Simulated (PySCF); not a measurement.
# C3H5Br: NMR shieldings, spin-spin couplings, relativistic core levels

Aim: compute the NMR shieldings, spin-spin couplings, relativistic core levels of C3H5Br (`BrC1CC1`).

Computed with PySCF 2.14.0 and routines of our own; the level stands in each step. Atoms count from 0.

## (1) The system as given

9 atoms, charge 0, multiplicity 1; geometry from: GFN2-xTB.

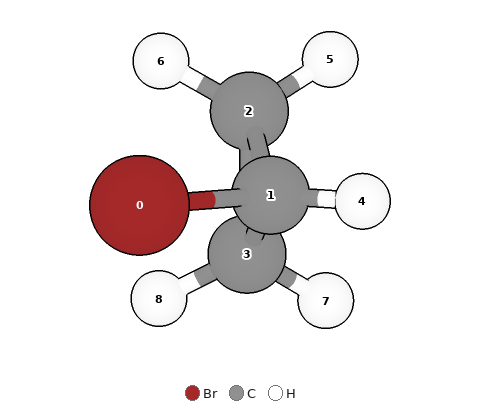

The starting geometry (bromine red, carbon grey, hydrogen white).

## (2) Geometry optimisation at PBE0-D3(BJ)/def2-SVP

What the job is given:

```
{"job": {"xc": "PBE0", "basis": "def2-SVP", "d3": "d3bj", "grid": 1, "maxiter": 30, "shake": 0.01, "kind": "geom"}, "charge": 0, "multiplicity": 1}
Br     2.235540    -0.387970    -0.889650
C      0.736400    -0.025330     0.302240
C     -0.584010    -0.700640     0.045580
C     -0.386820     0.776650    -0.193990
H      1.099830     0.104040     1.303340
H     -1.133240    -1.030310     0.907990
H     -0.634610    -1.350960    -0.803190
H     -0.870210     1.474030     0.488450
H     -0.405090     1.123330    -1.194490
```

Started as:

```sh
OMP_NUM_THREADS=1 python heavy_run.py task.json out
```

One launch serves the whole session: the jobs run in the order shown.

Standard output:

```text
step   0  E = -2690.61726409  max force = 0.025360
step   1  E = -2690.61596606  max force = 0.021953
step   2  E = -2690.61915445  max force = 0.005915
step   3  E = -2690.61988145  max force = 0.003718
step   4  E = -2690.62004939  max force = 0.002627
step   5  E = -2690.62011834  max force = 0.001168
step   6  E = -2690.62012834  max force = 0.000455
step   7  E = -2690.62012996  max force = 0.000172
optimisation converged
```

It took 42 s on 1 thread of Arm Neoverse N1, shared host; peak memory 0.42 GiB.

Relaxation path: (the energy doesn't fall at every step)

```tsv
step	energy from step 0 (eV)	largest force component (eV/Å)
0	0.0000	1.3041
1	0.0353	1.1289
2	-0.0514	0.3042
3	-0.0712	0.1912
4	-0.0758	0.1351
5	-0.0777	0.0601
6	-0.0779	0.0234
7	-0.0780	0.0088
```

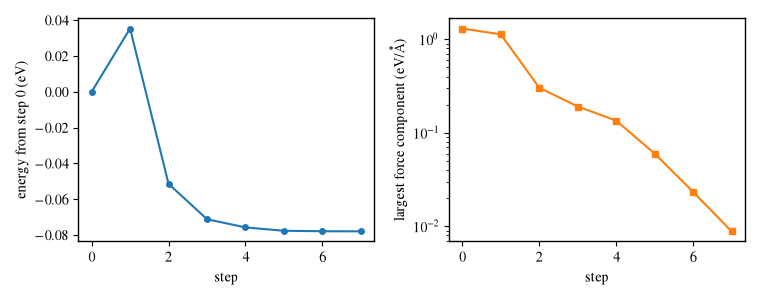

Energy and force, step by step.

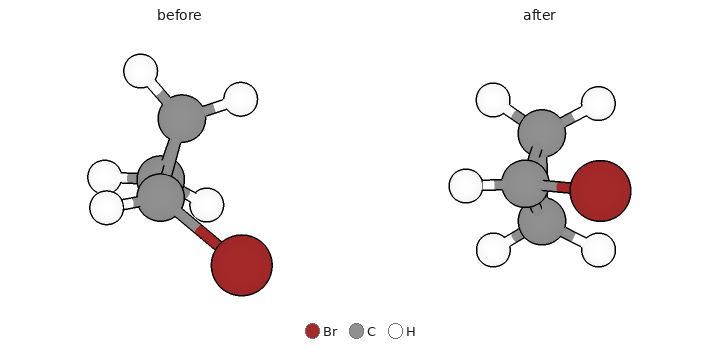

Before and after, at one scale.

Close pairs (by a distance rule), those that changed most:

```tsv
bond	before (Å)	after (Å)	change (Å)
Br0–C1	1.949	1.913	-0.037
C3–H8	1.059	1.093	+0.034
C1–C3	1.467	1.491	+0.025
C2–H6	1.070	1.093	+0.022
C2–H5	1.074	1.094	+0.019
C1–H4	1.073	1.092	+0.019
C1–C2	1.505	1.492	-0.013
C2–C3	1.510	1.504	-0.005
```

The final coordinates are the input of the step that follows.

```tsv
at the end point	value
point group (found at 0.08 Å tolerance)	Cs
rotational constants (GHz, main isotopes)	16.545, 2.567, 2.447
dipole moment (D)	1.81
```

## (3) NMR shieldings: PBE0/pcJ-2 Br:dyall-v3z (triple-zeta basis), spin–orbit

What the job is given:

```
{"job": {"kind": "hnmr", "xc": "PBE0", "basis": {"default": "pcJ-2", "Br": "dyall-v3z"}, "rel": "so"}, "charge": 0, "multiplicity": 1}
Br     1.954506     1.286357    -0.639399
C      0.593488     0.421756     0.389215
C      0.025348    -0.877518    -0.073812
C     -0.806387     0.374770    -0.122736
H      0.764597     0.576853     1.456463
H     -0.190883    -1.633606     0.686203
H      0.390603    -1.277159    -1.023095
H     -1.614505     0.508891     0.601944
H     -0.999401     0.813949    -1.104720
```

Level: PBE0/pcJ-2 Br:dyall-v3z GIAO NMR shielding, X2C with spin-orbit coupling, screened-nuclear two-electron part, Gaussian nuclei, gas phase.

Standard output:

```text
spin-free SCF
coarse grid: 35232 points
cycle   1  E = -2723.2831505996  dE =  3.692e-01  |g| = 3.193e-01  |ddm| = 1.893e+00
cycle   2  E = -2723.2836557721  dE = -5.052e-04  |g| = 2.749e-01  |ddm| = 3.945e-01
cycle   3  E = -2723.3009218183  dE = -1.727e-02  |g| = 6.543e-02  |ddm| = 1.935e-01
cycle   4  E = -2723.3018167635  dE = -8.949e-04  |g| = 1.543e-02  |ddm| = 5.217e-02
cycle   5  E = -2723.3018723090  dE = -5.555e-05  |g| = 6.869e-03  |ddm| = 1.742e-02
cycle   6  E = -2723.3018795373  dE = -7.228e-06  |g| = 1.158e-03  |ddm| = 3.832e-03
final grid: 73560 points
cycle   7  E = -2723.3018267528  dE = -2.767e-07  |g| = 4.755e-03  |ddm| = 3.072e-03
cycle   8  E = -2723.3018256751  dE =  1.078e-06  |g| = 2.874e-03  |ddm| = 2.975e-03
cycle   9  E = -2723.3018264872  dE = -8.121e-07  |g| = 2.135e-03  |ddm| = 3.147e-03
cycle  10  E = -2723.3018274828  dE = -9.956e-07  |g| = 1.052e-04  |ddm| = 1.318e-03
cycle  11  E = -2723.3018274852  dE = -2.429e-09  |g| = 9.914e-06  |ddm| = 7.030e-05
converged SCF energy = -2723.3018274852
two-component SCF
cycle   1  E = -2723.2340809666  dE = -2.723e+03  |FDS-SDF| = 2.628e+01
cycle   2  E = -2723.3812421496  dE = -1.472e-01  |FDS-SDF| = 9.681e-02
cycle   3  E = -2723.3813747641  dE = -1.326e-04  |FDS-SDF| = 4.100e-03
cycle   4  E = -2723.3813842852  dE = -9.521e-06  |FDS-SDF| = 1.957e-03
cycle   5  E = -2723.3813855239  dE = -1.239e-06  |FDS-SDF| = 9.686e-04
cycle   6  E = -2723.3813860593  dE = -5.354e-07  |FDS-SDF| = 1.650e-04
cycle   7  E = -2723.3813860781  dE = -1.875e-08  |FDS-SDF| = 1.138e-04
cycle   8  E = -2723.3813860817  dE = -3.609e-09  |FDS-SDF| = 1.539e-05
converged, E = -2723.3813860817

Field gradients (au) and densities at the nuclei (bohr^-3)
atom        Vxx        Vyy        Vzz        centre      nuclear mean
  0 Br    -3.9176    -4.0623     7.9799      44134.107      43494.587
  1 C     -0.1008    -0.3222     0.4230        126.469        126.464
  2 C     -0.0770    -0.0906     0.1676        126.458        126.454
  3 C     -0.0768    -0.0905     0.1673        126.458        126.454
  4 H     -0.1239    -0.1518     0.2756          0.476          0.476
  5 H     -0.1302    -0.1478     0.2780          0.476          0.476
  6 H     -0.1293    -0.1479     0.2772          0.474          0.474
  7 H     -0.1302    -0.1477     0.2779          0.476          0.476
  8 H     -0.1293    -0.1478     0.2771          0.474          0.474
without picture change
  0 Br                           8.2672                     78479.065

Core orbital energies (eV)
atom   shell        mean    spread
  0 Br 1s       -13364.558   0.000
  0 Br 2s        -1753.835   0.000
  0 Br 3s         -246.827   0.000
  0 Br 4s          -22.080   0.000
  0 Br 2p1/2     -1577.496   0.000
  0 Br 2p3/2     -1530.085   0.065
  0 Br 3p1/2      -185.123   0.000
  0 Br 3p3/2      -178.172   0.203
  0 Br 3d3/2       -71.194   0.230
  0 Br 3d5/2       -70.104   0.308

Shielding tensors (ppm)
atom      isotropic    diamagn.    paramagn.     s11        s22        s33       span
  0 Br     2518.46     2982.30     -463.84    1998.58    2269.80    3287.01    1288.43
  1 C       169.84      242.73      -72.89     132.05     159.47     218.00      85.95
  2 C       173.33      247.15      -73.82     134.58     173.18     212.23      77.66
  3 C       173.28      247.18      -73.90     134.54     173.18     212.12      77.58
  4 H        28.47       28.81       -0.34      20.13      26.91      38.38      18.25
  5 H        30.34       29.79        0.54      24.31      26.20      40.51      16.20
  6 H        30.45       29.98        0.47      24.34      28.90      38.12      13.78
  7 H        30.33       29.78        0.55      24.31      26.19      40.50      16.19
  8 H        30.45       29.98        0.47      24.34      28.90      38.12      13.78
```

Wall time 7.4 min (1 thread of Arm Neoverse N1, shared host); peak memory 1.9 GiB.

In short:

```tsv
quantity	value
energy from spin-orbit coupling	-0.0796 Eh
```

## (4) Spin-spin couplings: PBE0/pcJ-2 Br:dyall-v3z (triple-zeta basis), spin–orbit

The job, as its differences from that of step 3:

```diff
@@ -1,2 +1,2 @@
-{"job": {"kind": "hnmr", "xc": "PBE0", "basis": {"default": "pcJ-2", "Br": "dyall-v3z"}, "rel": "so"}, "charge": 0, "multiplicity": 1}
+{"job": {"kind": "hj", "xc": "PBE0", "basis": {"default": "pcJ-2", "Br": "dyall-v3z"}, "rel": "so", "atoms": [0]}, "charge": 0, "multiplicity": 1}
 Br     1.954506     1.286357    -0.639399
```

Method: PBE0/pcJ-2 Br:dyall-v3z indirect spin-spin coupling, X2C with spin-orbit coupling, screened-nuclear two-electron part, Gaussian nuclei, gas phase.

Standard output:

```text
spin-free SCF
coarse grid: 35232 points
cycle   1  E = -2723.2831505996  dE =  3.692e-01  |g| = 3.193e-01  |ddm| = 1.893e+00
cycle   2  E = -2723.2836557721  dE = -5.052e-04  |g| = 2.749e-01  |ddm| = 3.945e-01
cycle   3  E = -2723.3009218183  dE = -1.727e-02  |g| = 6.543e-02  |ddm| = 1.935e-01
cycle   4  E = -2723.3018167635  dE = -8.949e-04  |g| = 1.543e-02  |ddm| = 5.217e-02
cycle   5  E = -2723.3018723090  dE = -5.555e-05  |g| = 6.869e-03  |ddm| = 1.742e-02
cycle   6  E = -2723.3018795373  dE = -7.228e-06  |g| = 1.158e-03  |ddm| = 3.832e-03
final grid: 73560 points
cycle   7  E = -2723.3018267528  dE = -2.767e-07  |g| = 4.755e-03  |ddm| = 3.072e-03
cycle   8  E = -2723.3018256751  dE =  1.078e-06  |g| = 2.874e-03  |ddm| = 2.975e-03
cycle   9  E = -2723.3018264872  dE = -8.121e-07  |g| = 2.135e-03  |ddm| = 3.147e-03
cycle  10  E = -2723.3018274828  dE = -9.956e-07  |g| = 1.052e-04  |ddm| = 1.318e-03
cycle  11  E = -2723.3018274852  dE = -2.429e-09  |g| = 9.914e-06  |ddm| = 7.030e-05
converged SCF energy = -2723.3018274852
two-component SCF
cycle   1  E = -2723.2340809666  dE = -2.723e+03  |FDS-SDF| = 2.628e+01
cycle   2  E = -2723.3812421496  dE = -1.472e-01  |FDS-SDF| = 9.681e-02
cycle   3  E = -2723.3813747641  dE = -1.326e-04  |FDS-SDF| = 4.100e-03
cycle   4  E = -2723.3813842852  dE = -9.521e-06  |FDS-SDF| = 1.957e-03
cycle   5  E = -2723.3813855239  dE = -1.239e-06  |FDS-SDF| = 9.686e-04
cycle   6  E = -2723.3813860593  dE = -5.354e-07  |FDS-SDF| = 1.650e-04
cycle   7  E = -2723.3813860781  dE = -1.875e-08  |FDS-SDF| = 1.138e-04
cycle   8  E = -2723.3813860817  dE = -3.609e-09  |FDS-SDF| = 1.539e-05
converged, E = -2723.3813860817

Indirect spin-spin couplings
  i        j     bonds      J/Hz   K/1e19 T2/J   anisotropy/Hz
  0  79Br   1  13C    1     -150.12     -197.66       128.7
  0  79Br   2  13C    2        0.16        0.21        27.1
  0  79Br   3  13C    2        0.15        0.20        27.1
  0  79Br   4   1H    2       31.50       10.43        31.3
  0  79Br   5   1H    3        0.89        0.29        18.9
  0  79Br   6   1H    3        9.27        3.07        19.9
  0  79Br   7   1H    3        0.90        0.30        18.9
  0  79Br   8   1H    3        9.29        3.08        19.9
```

Run time: 6 min. Hardware: 1 thread of Arm Neoverse N1, shared host; peak memory 1.6 GiB.

Key values:

```tsv
quantity	value
energy from spin-orbit coupling	-0.0796 Eh
```

## (5) Relativistic core levels: PBE0/pcJ-2 Br:dyall-v3z (triple-zeta basis), spin–orbit

The job, as its differences from that of step 4:

```diff
@@ -1,2 +1,2 @@
-{"job": {"kind": "hj", "xc": "PBE0", "basis": {"default": "pcJ-2", "Br": "dyall-v3z"}, "rel": "so", "atoms": [0]}, "charge": 0, "multiplicity": 1}
+{"job": {"kind": "hxps", "xc": "PBE0", "basis": {"default": "pcJ-2", "Br": "dyall-v3z"}, "rel": "so", "holes": [[0, "3d"]]}, "charge": 0, "multiplicity": 1}
 Br     1.954506     1.286357    -0.639399
```

Level: PBE0/pcJ-2 Br:dyall-v3z core ionisation, delta-SCF with one localised hole, X2C with spin-orbit coupling, screened-nuclear two-electron part, Gaussian nuclei, gas phase.

Standard output:

```text
spin-free SCF
coarse grid: 35232 points
cycle   1  E = -2723.2831505996  dE =  3.692e-01  |g| = 3.193e-01  |ddm| = 1.893e+00
cycle   2  E = -2723.2836557721  dE = -5.052e-04  |g| = 2.749e-01  |ddm| = 3.945e-01
cycle   3  E = -2723.3009218183  dE = -1.727e-02  |g| = 6.543e-02  |ddm| = 1.935e-01
cycle   4  E = -2723.3018167635  dE = -8.949e-04  |g| = 1.543e-02  |ddm| = 5.217e-02
cycle   5  E = -2723.3018723090  dE = -5.555e-05  |g| = 6.869e-03  |ddm| = 1.742e-02
cycle   6  E = -2723.3018795373  dE = -7.228e-06  |g| = 1.158e-03  |ddm| = 3.832e-03
final grid: 73560 points
cycle   7  E = -2723.3018267528  dE = -2.767e-07  |g| = 4.755e-03  |ddm| = 3.072e-03
cycle   8  E = -2723.3018256751  dE =  1.078e-06  |g| = 2.874e-03  |ddm| = 2.975e-03
cycle   9  E = -2723.3018264872  dE = -8.121e-07  |g| = 2.135e-03  |ddm| = 3.147e-03
cycle  10  E = -2723.3018274828  dE = -9.956e-07  |g| = 1.052e-04  |ddm| = 1.318e-03
cycle  11  E = -2723.3018274852  dE = -2.429e-09  |g| = 9.914e-06  |ddm| = 7.030e-05
converged SCF energy = -2723.3018274852
two-component SCF
cycle   1  E = -2723.2340809666  dE = -2.723e+03  |FDS-SDF| = 2.628e+01
cycle   2  E = -2723.3812421496  dE = -1.472e-01  |FDS-SDF| = 9.681e-02
cycle   3  E = -2723.3813747641  dE = -1.326e-04  |FDS-SDF| = 4.100e-03
cycle   4  E = -2723.3813842852  dE = -9.521e-06  |FDS-SDF| = 1.957e-03
cycle   5  E = -2723.3813855239  dE = -1.239e-06  |FDS-SDF| = 9.686e-04
cycle   6  E = -2723.3813860593  dE = -5.354e-07  |FDS-SDF| = 1.650e-04
cycle   7  E = -2723.3813860781  dE = -1.875e-08  |FDS-SDF| = 1.138e-04
cycle   8  E = -2723.3813860817  dE = -3.609e-09  |FDS-SDF| = 1.539e-05
converged, E = -2723.3813860817

Field gradients (au) and densities at the nuclei (bohr^-3)
atom        Vxx        Vyy        Vzz        centre      nuclear mean
  0 Br    -3.9176    -4.0623     7.9799      44134.107      43494.587
  1 C     -0.1008    -0.3222     0.4230        126.469        126.464
  2 C     -0.0770    -0.0906     0.1676        126.458        126.454
  3 C     -0.0768    -0.0905     0.1673        126.458        126.454
  4 H     -0.1239    -0.1518     0.2756          0.476          0.476
  5 H     -0.1302    -0.1478     0.2780          0.476          0.476
  6 H     -0.1293    -0.1479     0.2772          0.474          0.474
  7 H     -0.1302    -0.1477     0.2779          0.476          0.476
  8 H     -0.1293    -0.1478     0.2771          0.474          0.474
without picture change
  0 Br                           8.2672                     78479.065

Core orbital energies (eV)
atom   shell        mean    spread
  0 Br 1s       -13364.558   0.000
  0 Br 2s        -1753.835   0.000
  0 Br 3s         -246.827   0.000
  0 Br 4s          -22.080   0.000
  0 Br 2p1/2     -1577.496   0.000
  0 Br 2p3/2     -1530.085   0.065
  0 Br 3p1/2      -185.123   0.000
  0 Br 3p3/2      -178.172   0.203
  0 Br 3d3/2       -71.194   0.230
  0 Br 3d5/2       -70.104   0.308

hole in 3d5/2 of atom 0
cycle   1  E = -2720.2339277422  dE = -2.720e+03  |FDS-SDF| = 2.207e+00
cycle   2  E = -2720.3468161170  dE = -1.129e-01  |FDS-SDF| = 2.210e+00
cycle   3  E = -2720.6006728055  dE = -2.539e-01  |FDS-SDF| = 1.317e-01
cycle   4  E = -2720.6025424828  dE = -1.870e-03  |FDS-SDF| = 5.060e-02
cycle   5  E = -2720.6031282922  dE = -5.858e-04  |FDS-SDF| = 1.108e-02
cycle   6  E = -2720.6031580078  dE = -2.972e-05  |FDS-SDF| = 1.399e-03
cycle   7  E = -2720.6031584758  dE = -4.680e-07  |FDS-SDF| = 6.401e-04
cycle   8  E = -2720.6031585801  dE = -1.044e-07  |FDS-SDF| = 2.088e-04
cycle   9  E = -2720.6031585993  dE = -1.914e-08  |FDS-SDF| = 7.980e-05
converged, E = -2720.6031585993

Core binding energies (eV)
atom   line    delta-SCF   -orbital   splitting
  0 Br 3d5/2      75.621      70.10     1.091
```

Run time: 4.4 min. Hardware: 1 thread of Arm Neoverse N1, shared host; peak memory 1.9 GiB.

In short:

```tsv
quantity	value
energy from spin-orbit coupling	-0.0796 Eh
```

## (6) Summary of results

| quantity | value |
| --- | --- |
| point group | Cs |
| rotational constants (main isotopes) | 16.54, 2.57, 2.45 GHz |
| energy from spin-orbit coupling (step 3, PBE0/pcJ-2 Br:dyall-v3z (triple-zeta basis), spin–orbit) | -0.0796 Eh |
| shieldings (step 3, PBE0/pcJ-2 Br:dyall-v3z (triple-zeta basis), spin–orbit) | Br0 2518.5, C1 169.8, C2 173.3, C3 173.3 ppm |
| energy from spin-orbit coupling (step 4, PBE0/pcJ-2 Br:dyall-v3z (triple-zeta basis), spin–orbit) | -0.0796 Eh |
| largest reduced coupling (step 4, PBE0/pcJ-2 Br:dyall-v3z (triple-zeta basis), spin–orbit) | Br0–C1: J = -150.1 Hz, K = -198·10¹⁹ T²/J |
| Br0 3d5/2 binding energy (step 5, PBE0/pcJ-2 Br:dyall-v3z (triple-zeta basis), spin–orbit) | 75.6 eV, 3d3/2 76.7 eV |
| energy from spin-orbit coupling (step 5, PBE0/pcJ-2 Br:dyall-v3z (triple-zeta basis), spin–orbit) | -0.0796 Eh |

**Reading.** The optimisation took 7 steps and gained 0.078 eV; among the close pairs (by a distance rule), Br0–C1 changed most, from 1.949 to 1.913 Å. No frequency check was run at this level, so the end point may be a saddle. In step 3, Br0 has the widest tensor, 1288 ppm.
